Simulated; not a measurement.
## Amorphous P2O5: valence band and core levels

Aim: make a small model of amorphous P2O5 and see how disorder spreads its core levels and valence spectrum.

Main program and level: unnamed code; DFT, PBEsol, plane-wave PAW, scalar-relativistic; PAW set soft_1.

## 1. Set-up

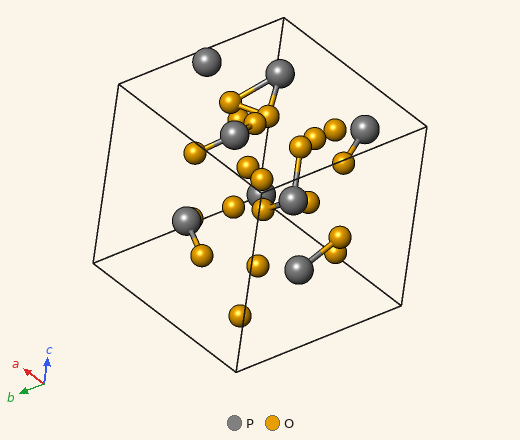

Start, viewed from a free direction; phosphorus grey, oxygen orange. Bonds to atoms that aren't drawn are left out.

The cell holds 28 atoms: 8 P and 20 O. Its edges and angles: a = 7.429 Å, b = 7.429 Å, c = 7.429 Å, α = 90.0°, β = 90.0°, γ = 90.0°. How the cell was made: glass; density 2.3 g/cm³; hottest run set to 2200 K; random start, relaxed, three short dynamics runs, relaxed.

## 2. Relaxing the atoms

Random starting positions are first pushed apart, with loose settings.

Contents of input.yaml:

```yaml
crystal:
  lattice:
    - [7.4285031049, 0.0, 0.0]
    - [0.0, 7.4285031049, 0.0]
    - [0.0, 0.0, 7.4285031049]
  atoms:
    - { symbol: P, position: [0.9430561056, 0.5113275528, 0.9762437057] }
    - { symbol: P, position: [0.0808360239, 0.607355832, 0.3764865844] }
    - { symbol: P, position: [0.801901207, 0.1745278161, 0.8716352742] }
    - { symbol: P, position: [0.5439414008, 0.9022150797, 0.4771535238] }
    - { symbol: P, position: [0.4304962777, 0.7889467175, 0.9841529999] }
    - { symbol: P, position: [0.1776925858, 0.6088516168, 0.7048647456] }
    - { symbol: P, position: [0.4978675988, 0.493619834, 0.5002261893] }
    - { symbol: P, position: [0.1707298194, 0.2213516599, 0.9625074113] }
    - { symbol: O, position: [0.8842230516, 0.3822918262, 0.7394732431] }
    - { symbol: O, position: [0.0419680372, 0.9150572012, 0.5371708512] }
    - { symbol: O, position: [0.8202678035, 0.2759382576, 0.3761238132] }
    - { symbol: O, position: [0.3480437189, 0.9724396677, 0.4294598829] }
    - { symbol: O, position: [0.4996927405, 0.95597893, 0.9031955884] }
    - { symbol: O, position: [0.3950105103, 0.3073579197, 0.8070479361] }
    - { symbol: O, position: [0.1074715899, 0.3921889137, 0.8764338172] }
    - { symbol: O, position: [0.9176424148, 0.2334762687, 0.0787201505] }
    - { symbol: O, position: [0.7877274985, 0.6217780654, 0.2375048176] }
    - { symbol: O, position: [0.5058931942, 0.0714182221, 0.7000873205] }
    - { symbol: O, position: [0.3354824998, 0.6340865264, 0.5682609351] }
    - { symbol: O, position: [0.6171147571, 0.0633796207, 0.225141601] }
    - { symbol: O, position: [0.0719045608, 0.3832978498, 0.4810084938] }
    - { symbol: O, position: [0.5003297121, 0.597465841, 0.9348783961] }
    - { symbol: O, position: [0.693893127, 0.3226172175, 0.7552872255] }
    - { symbol: O, position: [0.182980806, 0.2848126024, 0.2919408223] }
    - { symbol: O, position: [0.2861330539, 0.5017994027, 0.8984547502] }
    - { symbol: O, position: [0.1129725553, 0.8969057816, 0.9697327317] }
    - { symbol: O, position: [0.084894457, 0.9398241869, 0.2414614868] }
    - { symbol: O, position: [0.9631421219, 0.2320746092, 0.5353848648] }
kpoints:
  mp_grid: { grid: [1, 1, 1] }
scf:
  occupations: { method: fermi_dirac, width: 0.1 }
  n_extra_bands: 20
hamiltonian:
  xc: pbesol
  pseudopotentials: { kind: paw, paw: { folder: soft_1 }, xc_functional: pbe }
output:
  forces: true
basis:
  ecutwfc: 320
relax:
  f_tol: 0.2
  max_steps: 25
```

Started as:

```bash
> dft run input.yaml --threads 8 --pin off --max-ram 23552MiB --backend cpu --events-out ev --progress --plain --runs-dir out
```

Numbers of over 12 decimals in the logs are rounded to 6 here.

The program printed:

```text
Warning: basis.ecutwfc = 320 eV is below the records' recommended 420 eV, and the density's cutoff is lower with it unless basis.ecutrho_ratio is high enough to keep the records' density cutoff: compare with a run at a higher cutoff
scf.n_extra_bands = 20 over 80 filled bands (N_el = 160.0): the run solves 100 bands
Engine: dft, aarch64-unknown-linux-gnu
Pseudopotentials: kind: paw
Pseudopotential: P, paw, valence charge 5, recommended cutoff 420 eV (normal), soft_1/P.paw
Pseudopotential: O, paw, valence charge 6, recommended cutoff 420 eV (normal), soft_1/O.paw
Functional definition: PBEsol
  exchange = pbesol_x
  correlation = pbesol_c
Crystal: 28 atoms, lattice volume = 409.925 Å³
Basis set: ecut = 320 eV, 5377 PW (Γ), exchange–correlation on 90×90×90 points (8 copies of the dense FFT grid, shifted against one another)
Bands: 100, of which v1, the nominal top of the filled ones, is band 80 counted from 1 (79 counted from 0)
Symmetry: 1 space group operations
Space group: P1 (ITA 1), of the structure as read, at distance tolerance 7.4e-5 Å
k-points: 1
Non-local potential: P, projectors of the file, l = 0: 2, l = 1: 2, l = 2: 1
Non-local potential: O, projectors of the file, l = 0: 2, l = 1: 2, l = 2: 1
PAW form: soft (Blöchl's): semilocal exchange-correlation on the pseudo side does not see the compensation charge
PAW frozen core: P, regenerated for the run's functional, and the local potential with it (the file was generated under x = pbe(κ = 0.804, μ = 0.219515), c = pbe(β = 0.066725))
PAW frozen core: O, regenerated for the run's functional, and the local potential with it (the file was generated under x = pbe(κ = 0.804, μ = 0.219515), c = pbe(β = 0.066725))
PAW one-centre angular grid: P, 110 points (default); XC on 64 Gauss nodes
PAW one-centre angular grid: O, 110 points (default); XC on 64 Gauss nodes
Initial density: superposition of atomic densities (chi_scale 0.1, normalization cell), built separately for each of the 3 bonded fragments (scf.initial_density.interfragment_charge_transfer: auto; true builds it for the cell as a whole; a typed value also counts as a typed key of the start: scf.initial_density.chi_scale says what that changes, if anything)
Initial wavefunctions: pseudopotential atomic-orbital guess
Functional: x = pbesol(κ = 0.804, μ = 0.123457), c = pbesol(β = 0.046)
SCF iter   1: F=—  HF=-17081.181052 eV  |F-HF|=—  |Δ(HF+E_count)|=         —  Δρ=1.51e-1  dr2=1.91e2  ethr=3.10e-3  ⟨swp⟩=8.0  Hψ=511  notcnv=0
preconditioner: auto → LDOS  [insulator: Δε(μ)=0.303 eV  Ē_g=9.866 eV  σ=0.100 eV  W_gap=0.64  n_scr=80 (ndim 8)  ℏωp=22.9 eV  f_vac=0.085  D(μ)=6.84/eV (n_scr^D=32)  ε∞_Penn≈6.4  β→1.0]
[...]
relax step   5: F+E_penalty+E_count = -17086.93187073 eV  Δ(F+E_penalty+E_count) = -4.908e0 eV  max|allowed force component| = 4.387e0 eV/Å  Δτ_max = 0.1930 Å  (9 SCF iters, dr2 threshold 1.00e-4 eV, accepted)
relax step  10: F+E_penalty+E_count = -17102.94655361 eV  Δ(F+E_penalty+E_count) = -1.728e0 eV  max|allowed force component| = 2.505e0 eV/Å  Δτ_max = 0.1947 Å  (9 SCF iters, dr2 threshold 1.00e-4 eV, accepted)
relax step  15: F+E_penalty+E_count = -17109.05372147 eV  Δ(F+E_penalty+E_count) = -1.070e0 eV  max|allowed force component| = 2.163e0 eV/Å  Δτ_max = 0.1956 Å  (10 SCF iters, dr2 threshold 1.00e-4 eV, accepted)
relax step  20: F+E_penalty+E_count = -17115.20527363 eV  Δ(F+E_penalty+E_count) = -1.272e0 eV  max|allowed force component| = 2.427e0 eV/Å  Δτ_max = 0.2000 Å  (8 SCF iters, dr2 threshold 1.00e-4 eV, accepted)
relax step  25: F+E_penalty+E_count = -17120.04147385 eV  Δ(F+E_penalty+E_count) = -6.486e-1 eV  max|allowed force component| = 1.392e0 eV/Å  Δτ_max = 0.1950 Å  (12 SCF iters, accepted)
Step failed. What follows is not a result of the run: it is the report of the last solve that finished, which converged after 12 SCF iterations.
Free energy (F): -17120.041474 eV
Harris-Foulkes:  -17120.041474 eV  (|F-HF|=3.97e-8)
Internal energy: -17120.014844 eV  (E = F + TS)
E sigma→0 (E₀):  -17120.028159 eV
Entropy (-TS):   -0.026629 eV (-0.951 meV/atom)
Fermi energy:    3.082042 eV
--- Per-component energies (eV) ---
  E_band       = -1009.622362
  E_kinetic    = 3991.150954
  E_local      = -11752.540039  (includes V_loc(G=0)·N_el)
  E_nonlocal   = 1267.550383
  E_hartree    = 4352.016551
  E_xc         = -1997.717399
  E_vxc        = -2309.712094  (∫ρ·V_xc dr)
  E_paw        = -7468.794204  (= ΣΔE_a)
  E_vpaw       = -910.140554  (= ΣTr[D̂ρ^β])
  E_aug_tail   = 0.042130  (compensation charges beyond the density's cutoff)
  E_ewald      = -5512.797748
  E_core_change = 1.074527  (= ΣΔE_core)
  E_smearing   = -0.026629  (= −TS)
  E_closure    = -0.000000  (closes the sum)
  Σ components = -17120.041474   (vs F -17120.041474, Δ=0.00e0)
--- Forces (eV/Å), atoms counted from 1 ---
  atom   1  P     -0.32783134    -0.08020382     0.09398498
  atom   2  P     -0.51927984     1.27597918     0.41647732
  atom   3  P     -0.11278080    -0.38473246    -0.49038008
  atom   4  P     -0.05650206     0.73491300     0.01422416
  atom   5  P      0.12091864    -0.56887155    -0.96867486
  atom   6  P      0.37784134     0.00762571     0.40340629
  atom   7  P     -0.05367369    -0.04785006     0.35269891
  atom   8  P     -0.24651176    -0.35676796    -0.27809303
[...]
atom  25  O     -0.21648412     0.02508494     0.03534187
  atom  26  O     -0.04325212     0.13836830     0.18455621
  atom  27  O      0.22974566     0.22953507    -0.10746630
  atom  28  O      1.39229838     0.17956042     0.08104739
  max |Σ_I F_I| component: 1.77e-4 eV/Å
End of that report.
Error: geometry relaxation did not converge after 25 steps: max|allowed force component| = 1.39e0 eV/Å (threshold 2.0e-1). Raise `relax.max_steps` over both its present limit and 25, loosen `relax.f_tol`, or start from a geometry closer to equilibrium. Where this run's directory can be resumed (`checkpoint.write`), a resume goes on for up to `relax.max_steps` more
```

Elapsed: 19 s, on 8 threads of Arm Neoverse V1, shared host; peak memory 0.39 GiB.

The run stopped without converging, so none of its numbers is a property of the system.

The program's message: “Error: geometry relaxation did not converge after 25 steps: max|allowed force component| = 1.39e0 eV/Å (threshold 2.0e-1). Raise `relax.max_steps` over both its present limit and 25, loosen `relax.f_t …”

[end of part 1 of 7]

[Logs are printed without paths, hosts, clocks, repeated set-up lines and the standing remarks that a program may print on its own settings, such as how far it seeks lower states.]

[Hosts, paths, dates, database ids (printed as entryN), source tags and the programs' standing remarks are cut or masked in the printed files.]

[Maps of the electrostatic potential energy from the program leave out the sawtooth potential of an applied field or a dipole correction, so their vacuum need not be flat; work functions include it.]
